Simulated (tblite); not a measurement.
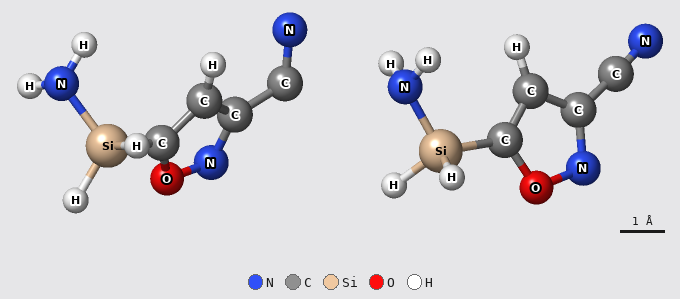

Two geometries of C₄H₅N₃OSi (charge −1, multiplicity 2), drawn at one scale. One is the start of a relaxation, the other its converged end. Style: ball-and-stick. Shown from a free direction.

Level of theory: tblite, GFN2-xTB geometry optimisation, gas phase. 

### Which one is relaxed?

The right one is the relaxed one. The largest move after the best rigid fit is that of an H atom, 1.22 Å. Largest moves by element: H 1.22 Å, N 1.03 Å, O 1.01 Å, C 0.49 Å, Si 0.26 Å. Some distances before and after: C–N 1.284 → 1.164 Å, N–O 1.317 → 1.421 Å, C–C 1.468 → 1.384 Å, C–O 1.310 → 1.390 Å. Bond angles that change, for instance: N–C–C 117.4° → 176.5°, N–Si–H 112.9° → 102.5°, C–C–Si 123.3° → 132.5°. Among other motions, torsion angles change about C–Si by about 65°. The energy falls by 2.123 eV in 127 geometry steps.

Timing: the GFN2-xTB geometry optimisation behind this (14 atoms in its input) took 0.76 s of wall time on one thread of Arm Neoverse V2, with a peak memory of 0.18 GiB. The host was shared, so the time is rough.
